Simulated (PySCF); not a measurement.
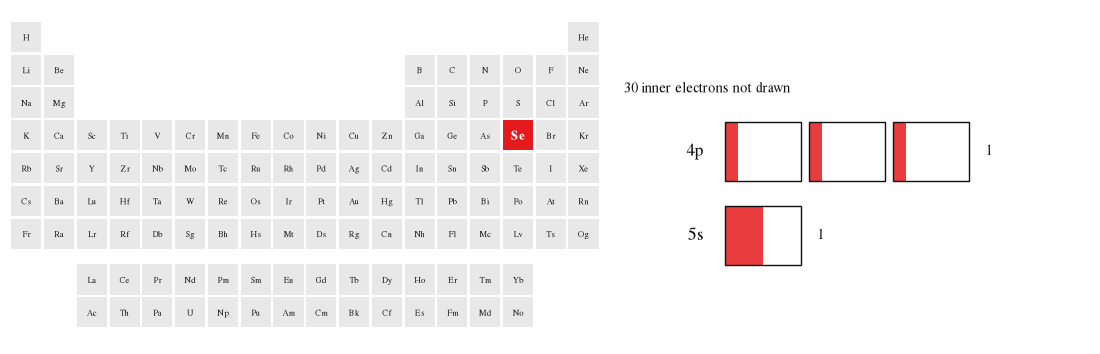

Figure 1. Left, the place of selenium in the periodic table; right, the outer shells of the nominal configuration: a box for each of the 2l + 1 orbitals, shaded by the share of the shell that is filled, with the electron count at the right.

Se²⁺: atomic calculation

Se²⁺, configuration 1s2 2s2 2p6 3s2 3p6 3d10 4s2 4p1 5s1, multiplicity 3. Computed at this level: unrestricted HF, aug-cc-pVQZ-PP with ECP10, scalar-relativistic core potential (PySCF).

## Input file
```python
from pyscf import gto, scf, dft, mp, cc
mol = gto.M(atom="Se 0 0 0", charge=2, spin=2, symmetry="D2h",
            basis="aug-cc-pVQZ-PP",
            ecp="aug-cc-pVQZ-PP")
mf = scf.UHF(mol)
mf.irrep_nelec = {'Ag': (5, 4), 'B1g': (1, 1), 'B2g': (1, 1), 'B3g': (1, 1), 'B1u': (1, 1), 'B2u': (2, 1), 'B3u': (1, 1)}
mf.kernel()
```

The script is an equivalent of what the driver set up; the driver started from orbitals of its own, so the log can be shorter than this script's would be, and it computed the properties (radii, ⟨L²⟩, response) afterwards. It held the occupations shell by shell, which the script's counts by irreducible representation don't always enforce.

Hardware: 1 CPU thread, shared host.

## Log (extracts)
```
damping factor = 0
level_shift factor = 0
DIIS = <class 'pyscf.scf.diis.CDIIS'>
diis_start_cycle = 1
diis_space = 10
diis_damp = 0
SCF conv_tol = 1e-09
SCF conv_tol_grad = None
number electrons alpha = 12  beta = 10
cycle= 1 E= -370.215868213943  delta_E= -0.0041  |g|= 0.0244  |ddm|= 0.0952
cycle= 2 E= -370.216469549419  delta_E= -0.000601  |g|= 0.00999  |ddm|= 0.0456
cycle= 3 E= -370.216835904542  delta_E= -0.000366  |g|= 0.00523  |ddm|= 0.0577
cycle= 4 E= -370.217179455649  delta_E= -0.000344  |g|= 0.00503  |ddm|= 0.0622
cycle= 5 E= -370.218275505297  delta_E= -0.0011  |g|= 0.00434  |ddm|= 0.225
cycle= 6 E= -370.219089969728  delta_E= -0.000814  |g|= 0.00461  |ddm|= 0.229
cycle= 7 E= -370.219196629075  delta_E= -0.000107  |g|= 0.0057  |ddm|= 0.0408
cycle= 8 E= -370.219902855631  delta_E= -0.000706  |g|= 0.0103  |ddm|= 0.587
cycle= 9 E= -370.219870967718  delta_E= 3.19e-05  |g|= 0.0118  |ddm|= 0.0167
cycle= 10 E= -370.219975185432  delta_E= -0.000104  |g|= 0.00674  |ddm|= 0.0996
cycle= 11 E= -370.220025167624  delta_E= -5e-05  |g|= 0.000485  |ddm|= 0.0614
cycle= 12 E= -370.220025578102  delta_E= -4.1e-07  |g|= 9.73e-05  |ddm|= 0.00749
cycle= 13 E= -370.220025587342  delta_E= -9.24e-09  |g|= 2.95e-05  |ddm|= 0.000964
cycle= 14 E= -370.220025588291  delta_E= -9.49e-10  |g|= 7.34e-06  |ddm|= 0.000331
converged SCF energy = -370.220025588291  <S^2> = 2.0075944  2S+1 = 3.0050587
```

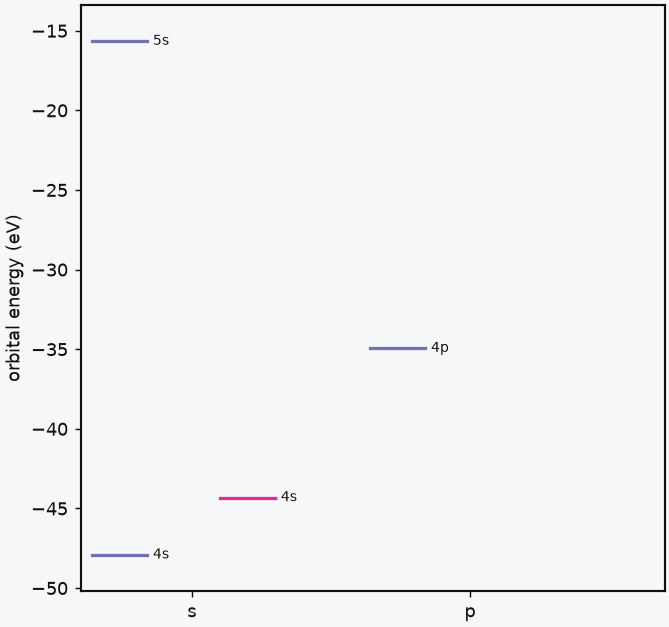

Figure 2. Orbital energies of the mean field, from the top down to −47.9 eV, by angular momentum, α spin at the left of each column and β at the right; ×n counts the orbitals under one label. Empty levels that the record names by l alone aren't drawn. The highest filled orbital is 5s α at −15.7 eV, the lowest empty one p α at −23.2 eV.

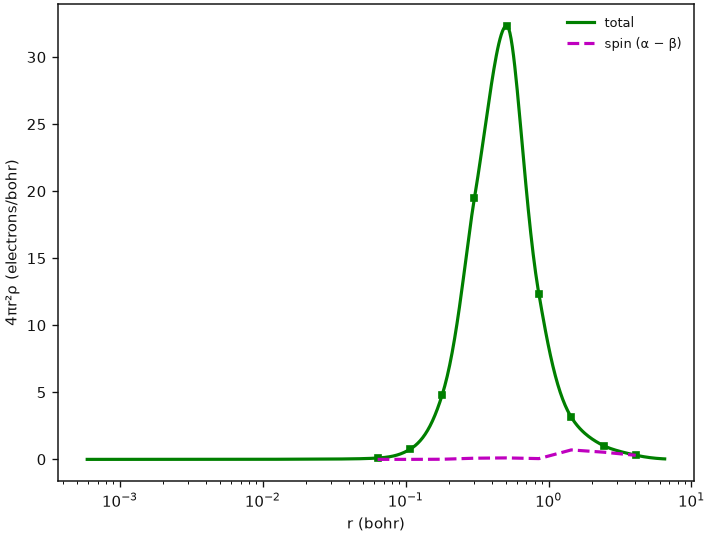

Figure 3. Spherically averaged radial density 4πr²ρ of the mean field (valence electrons alone, under a core potential) and its spin part; markers are the stored points, which are sparse, and the line is a monotone interpolation between them. The largest stored value is 32.3 electrons/bohr at r = 0.51 bohr. Root-mean-square radii of the shells: 3s 0.614, 3p 0.637, 3d 0.685, 4s 1.78, 4p 2.04, 5s 3.98 bohr.

## Key numbers

| quantity | value |
| --- | --- |
| outcome | converged |
| total energy (valence electrons, under a core potential) | −370.220026 hartree |
| ⟨S²⟩ | 2.008 |
| ⟨L²⟩ | 4.13 |
| SCF iterations | 14 |
| CPU time | 21 s (integrals apart) |

## Notes

The driver held the occupations shell by shell, and empty p levels lie below the filled 5s. This is not the ground configuration of the species. ⟨L²⟩ departs from that of the intended term, so the determinant mixes terms. Limits: populations left the configuration by 0.35 electrons; unstable response matrix: no polarizability.
